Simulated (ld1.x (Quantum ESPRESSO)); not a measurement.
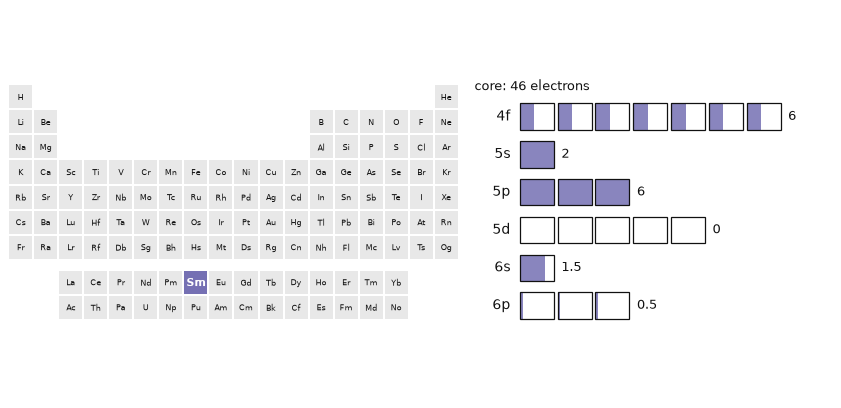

*Left, the place of samarium in the periodic table; right, the valence shells of the reference configuration: a box for each of the 2l + 1 orbitals, shaded by the share of the shell that is filled, with the electron count at the right.*

## Pseudopotential generation for Sm

System: samarium (Sm, Z = 62), core [Kr] 4d10, reference valence 4f6 5s2 5p6 5d0 6s1.5 6p0.5, valence charge 16.
Method: RRKJ potential, PBEsol, scalar-relativistic, made with ld1.x (Quantum ESPRESSO) 7.5.

### Input
```
 &input
   title='Sm', zed=62., rel=1, dft='PBESOL', iswitch=3,
   config='[Xe] 4f6 5d0 6s1.5 6p0.5',
   nld=4, rlderiv=3.40, eminld=-5.0, emaxld=5.0, deld=0.02
 /
 &inputp
   pseudotype=2, tm=.false., rho0=0.005, lloc=3,
   nlcc=.true., rcore=0.35,
   file_pseudopw='Sm.UPF', file_wfcaegen='ae.wfc', file_wfcncgen='nc.wfc', file_beta='beta', file_chi='chi'
 /
4
5S  1  0   2.00   0.00  2.30  2.30  0.0
5P  2  1   6.00   0.00  1.80  1.80  0.0
5D  3  2   0.00   0.00  3.15  3.15  0.0
4F  4  3   6.00   0.00  0.70  0.70  0.0
 &test
   configts(1)='4f6 5s2 5p6 5d0 6s1.5 6p0.5'
 /
```

Hardware: 1 CPU thread, shared host.

Command:
```bash
ld1.x < Sm.in > Sm.out
```

### Log
```
     Program LD1 v.7.5
     --------------------------- All-electron run ----------------------------

     Sm
     scalar relativistic calculation

     atomic number is 62.00
     dft =PBESOL   lsd =0 sic =0 latt =0  beta=0.20 tr2=1.0E-14
     Exchange-correlation= PBESOL
                           (   1   4  10   8   0   0   0)
     mesh =1259 r(mesh) =  99.27220 a.u. xmin = -7.00 dx = 0.01250
     1 Ry =  13.60569312 eV, c = 137.03599908

     n l     nl                  e(Ry)          e(Ha)          e(eV)
     1 0     1S 1( 2.00)     -3429.5091     -1714.7546    -46660.8488
     2 0     2S 1( 2.00)      -560.4766      -280.2383     -7625.6728
     2 1     2P 1( 6.00)      -500.0187      -250.0093     -6803.1007
     3 0     3S 1( 2.00)      -122.8180       -61.4090     -1671.0237
     3 1     3P 1( 6.00)      -103.9216       -51.9608     -1413.9258
     4 0     4S 1( 2.00)       -24.4249       -12.2125      -332.3182
     4 1     4P 1( 6.00)       -18.2150        -9.1075      -247.8270
     3 2     3D 1(10.00)       -78.3319       -39.1660     -1065.7603
     5 0     5S 1( 2.00)        -3.2323        -1.6162       -43.9783
     5 1     5P 1( 6.00)        -1.7579        -0.8789       -23.9174
     4 2     4D 1(10.00)        -9.5061        -4.7530      -129.3371
     4 3     4F 1( 6.00)        -0.2324        -0.1162        -3.1614
     5 2     5D 1( 0.00)        -0.1612        -0.0806        -2.1936
     6 0     6S 1( 1.50)        -0.2918        -0.1459        -3.9699
     6 1     6P 1( 0.50)        -0.1107        -0.0554        -1.5064

     final scf error:  6.7E-15 reached in  27 iterations

     Etot =  -20846.984132 Ry,  -10423.492066 Ha, -283637.668645 eV

     Ekin =   22284.128096 Ry,   11142.064048 Ha,  303191.008388 eV
     Encl =  -50756.680591 Ry,  -25378.340296 Ha, -690579.820064 eV
     Eh   =    8088.638303 Ry,    4044.319151 Ha,  110051.530530 eV
     Exc  =    -463.069940 Ry,    -231.534970 Ha,   -6300.387499 eV

     normalization and overlap integrals

     s(1S/1S) =  1.000000  <r> =   0.0227  <r2> =    0.0007  r(max) =   0.0144
     s(2S/2S) =  1.000000  <r> =   0.0970  <r2> =    0.0111  r(max) =   0.0819
     s(2P/2P) =  1.000000  <r> =   0.0855  <r2> =    0.0089  r(max) =   0.0662
     s(3S/3S) =  1.000000  <r> =   0.2550  <r2> =    0.0743  r(max) =   0.2341
     s(3P/3P) =  1.000000  <r> =   0.2534  <r2> =    0.0744  r(max) =   0.2283
     s(4S/4S) =  1.000000  <r> =   0.5793  <r2> =    0.3787  r(max) =   0.5408
     s(4P/4P) =  1.000000  <r> =   0.6134  <r2> =    0.4280  r(max) =   0.5615
     s(3D/3D) =  1.000000  <r> =   0.2310  <r2> =    0.0628  r(max) =   0.1869
     s(5S/5S) =  1.000000  <r> =   1.4092  <r2> =    2.2355  r(max) =   1.2654
     s(5P/5P) =  1.000000  <r> =   1.6591  <r2> =    3.1330  r(max) =   1.4339
     s(4D/4D) =  1.000000  <r> =   0.6709  <r2> =    0.5225  r(max) =   0.5903
     s(4F/4F) =  1.000000  <r> =   1.0151  <r2> =    1.4495  r(max) =   0.6129
     s(5D/5D) =  1.000000  <r> =   3.2164  <r2> =   12.9308  r(max) =   2.1391
     s(6S/6S) =  1.000000  <r> =   4.2635  <r2> =   20.6326  r(max) =   3.6160
     s(6P/6P) =  1.000000  <r> =   5.8811  <r2> =   39.6610  r(max) =   4.8811

     ------------------------ End of All-electron run ------------------------

     --------------------- Generating NC pseudopotential ---------------------

      Generating local pot.: lloc=3, matching radius rcloc =   0.7000

      Computing core charge for nlcc:

       r > 0.35 : true rho core
       r < 0.35 : rho core = a sin(br)/r    a= 150.40  b=   6.76

      Integrated core pseudo-charge :  28.63

      Wfc   5S  rcut= 2.277  Estimated cut-off energy=       10.65 Ry
      Using 4 Bessel functions for this wfc, rho(0) = 0.005
      This function has    0 nodes for 0 < r <    2.277

      Wfc   5P  rcut= 1.818  Estimated cut-off energy=       53.89 Ry
      This function has    0 nodes for 0 < r <    1.818

      Wfc   5D  rcut= 3.151  Estimated cut-off energy=       23.41 Ry
      This function has    0 nodes for 0 < r <    3.151

       Warning: n=3, l=1 expected 1 nodes, found 2
       Setting wfc to zero for this iteration
       (This warning will only be printed once per wavefunction)

     ------------------- End of pseudopotential generation -------------------

     --------------------------- All-electron run ----------------------------

     Sm
     scalar relativistic calculation

     atomic number is 62.00
     dft =PBESOL   lsd =0 sic =0 latt =0  beta=0.20 tr2=1.0E-14
     Exchange-correlation= PBESOL
                           (   1   4  10   8   0   0   0)
     mesh =1259 r(mesh) =  99.27220 a.u. xmin = -7.00 dx = 0.01250
     1 Ry =  13.60569312 eV, c = 137.03599908

     n l     nl                  e(Ry)          e(Ha)          e(eV)
     1 0     1S 1( 2.00)     -3429.5091     -1714.7546    -46660.8488
     2 0     2S 1( 2.00)      -560.4766      -280.2383     -7625.6728
     2 1     2P 1( 6.00)      -500.0187      -250.0093     -6803.1007
     3 0     3S 1( 2.00)      -122.8180       -61.4090     -1671.0237
     3 1     3P 1( 6.00)      -103.9216       -51.9608     -1413.9258
     4 0     4S 1( 2.00)       -24.4249       -12.2125      -332.3182
     4 1     4P 1( 6.00)       -18.2150        -9.1075      -247.8270
     3 2     3D 1(10.00)       -78.3319       -39.1660     -1065.7603
     5 0     5S 1( 2.00)        -3.2323        -1.6162       -43.9783
     5 1     5P 1( 6.00)        -1.7579        -0.8789       -23.9174
     4 2     4D 1(10.00)        -9.5061        -4.7530      -129.3371
     4 3     4F 1( 6.00)        -0.2324        -0.1162        -3.1614
     5 2     5D 1( 0.00)        -0.1612        -0.0806        -2.1936
     6 0     6S 1( 1.50)        -0.2918        -0.1459        -3.9699
     6 1     6P 1( 0.50)        -0.1107        -0.0554        -1.5064

     final scf error:  6.7E-15 reached in  27 iterations

     Etot =  -20846.984132 Ry,  -10423.492066 Ha, -283637.668645 eV

     Ekin =   22284.128096 Ry,   11142.064048 Ha,  303191.008388 eV
     Encl =  -50756.680591 Ry,  -25378.340296 Ha, -690579.820064 eV
     Eh   =    8088.638303 Ry,    4044.319151 Ha,  110051.530530 eV
     Exc  =    -463.069940 Ry,    -231.534970 Ha,   -6300.387499 eV

     normalization and overlap integrals

     s(1S/1S) =  1.000000  <r> =   0.0227  <r2> =    0.0007  r(max) =   0.0144
     s(2S/2S) =  1.000000  <r> =   0.0970  <r2> =    0.0111  r(max) =   0.0819
     s(2P/2P) =  1.000000  <r> =   0.0855  <r2> =    0.0089  r(max) =   0.0662
     s(3S/3S) =  1.000000  <r> =   0.2550  <r2> =    0.0743  r(max) =   0.2341
     s(3P/3P) =  1.000000  <r> =   0.2534  <r2> =    0.0744  r(max) =   0.2283
     s(4S/4S) =  1.000000  <r> =   0.5793  <r2> =    0.3787  r(max) =   0.5408
     s(4P/4P) =  1.000000  <r> =   0.6134  <r2> =    0.4280  r(max) =   0.5615
     s(3D/3D) =  1.000000  <r> =   0.2310  <r2> =    0.0628  r(max) =   0.1869
     s(5S/5S) =  1.000000  <r> =   1.4092  <r2> =    2.2355  r(max) =   1.2654
     s(5P/5P) =  1.000000  <r> =   1.6591  <r2> =    3.1330  r(max) =   1.4339
     s(4D/4D) =  1.000000  <r> =   0.6709  <r2> =    0.5225  r(max) =   0.5903
     s(4F/4F) =  1.000000  <r> =   1.0151  <r2> =    1.4495  r(max) =   0.6129
     s(5D/5D) =  1.000000  <r> =   3.2164  <r2> =   12.9308  r(max) =   2.1391
     s(6S/6S) =  1.000000  <r> =   4.2635  <r2> =   20.6326  r(max) =   3.6160
     s(6P/6P) =  1.000000  <r> =   5.8811  <r2> =   39.6610  r(max) =   4.8811

     ------------------------ End of All-electron run ------------------------

     Computing logarithmic derivative in   3.41827

       Warning: n=1, l=0 expected 0 nodes, found 1
       Setting wfc to zero for this iteration
       (This warning will only be printed once per wavefunction)

       Warning: n=2, l=1 expected 0 nodes, found 1
       Setting wfc to zero for this iteration
       (This warning will only be printed once per wavefunction)

       Warning: n=2, l=0 expected 1 nodes, found 4
       Setting wfc to zero for this iteration
       (This warning will only be printed once per wavefunction)

       Warning: n=4, l=3 expected 0 nodes, found 2
       Setting wfc to zero for this iteration
       (This warning will only be printed once per wavefunction)

     Message from routine run_pseudo:
     Warning: convergence not achieved

       Warning: n=3, l=2 expected 0 nodes, found 5
       Setting wfc to zero for this iteration
       (This warning will only be printed once per wavefunction)

     Computing logarithmic derivative in   3.41827
     Computing the partial wave expansion
     R is outside the sphere for l=    0 j= 0.00
     R is outside the sphere for l=    1 j= 0.00
     R is outside the sphere for l=    2 j= 0.00
       no projector for channel:   3

     ---------------------- Testing the pseudopotential ----------------------

     Sm
     scalar relativistic calculation

     atomic number is 62.00   valence charge is 16.00
     dft =PBESOL   lsd =0 sic =0 latt =0  beta=0.20 tr2=1.0E-14
     mesh =1259 r(mesh) =  99.27220 xmin = -7.00 dx = 0.01250

     n l     nl             e AE (Ry)        e PS (Ry)    De AE-PS (Ry)
     4 3     4F   1( 6.00)       -0.23236       -0.00165       -0.23071  !
     1 0     5S   1( 2.00)       -3.23234       -3.18241       -0.04994  !
     2 1     5P   1( 6.00)       -1.75789       -0.22598       -1.53192  !
     3 2     5D   1( 0.00)       -0.16123       -0.16123        0.00000
     2 0     6S   1( 1.50)       -0.29178       -0.00076       -0.29102  !
     3 1     6P   1( 0.50)       -0.11072       -0.24324        0.13253  !

     eps = 7.1E+01  iter =201

     Etot =  -20846.984132 Ry,  -10423.492066 Ha, -283637.668645 eV
     Etotps =  -125.457277 Ry,     -62.728638 Ha,   -1706.933207 eV

     Ekin =     149.112413 Ry,      74.556207 Ha,    2028.777732 eV
     Encl =    -185.068866 Ry,     -92.534433 Ha,   -2517.990200 eV
     Ehrt =      19.410477 Ry,       9.705239 Ha,     264.092994 eV
     Ecxc =    -108.911301 Ry,     -54.455650 Ha,   -1481.813733 eV
     (Ecc =     -99.234106 Ry,     -49.617053 Ha,   -1350.148795 eV)

     ---------------------- End of pseudopotential test ----------------------
```

### What the run reported

| quantity | value |
| --- | --- |
| outcome | not converged |
| wall time | 2.6 s |

### What went wrong

The pseudo-atom did not reach self-consistency.
